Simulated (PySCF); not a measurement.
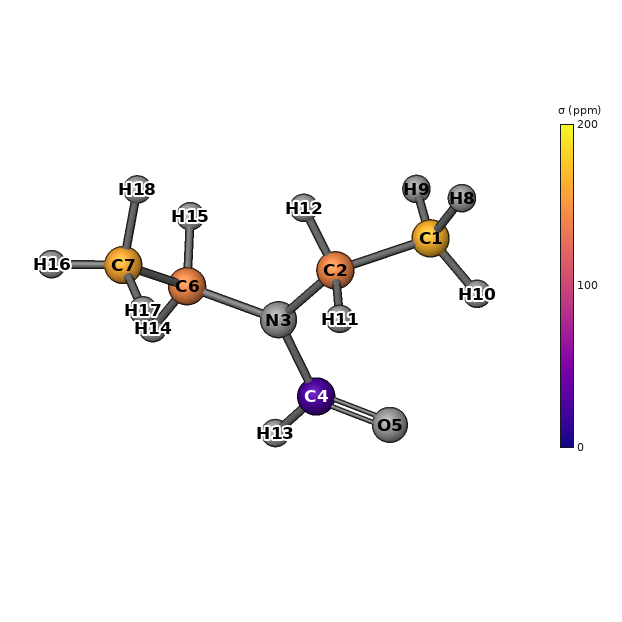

Atoms are coloured by their isotropic NMR shieldings (C only, the others grey). Geometry: a frame of a GFN2-xTB molecular-dynamics simulation, not a minimum. Properties computed with GIAO PBE0/pcSseg-1 NMR shielding, non-relativistic, gas phase (PySCF 2.14.0).

Q: Which C atom is the most shielded (lowest chemical shift)?

A: C1 (167.3 ppm).

Q: Which C atom is the least shielded (highest chemical shift)?

A: C4 (26.5 ppm).

Q: How wide is the range of C shifts?

A: 140.8 ppm.

List the isotropic NMR shieldings of the C atoms.

| atom | σ (ppm) |
| --- | --- |
| C1 | 167.3 |
| C2 | 142.8 |
| C4 | 26.5 |
| C6 | 142.5 |
| C7 | 162.1 |

Timing: the PBE0/pcSseg-1 NMR shielding run behind this (18 atoms in its input) took 53 s of wall time on one thread (processor not recorded).
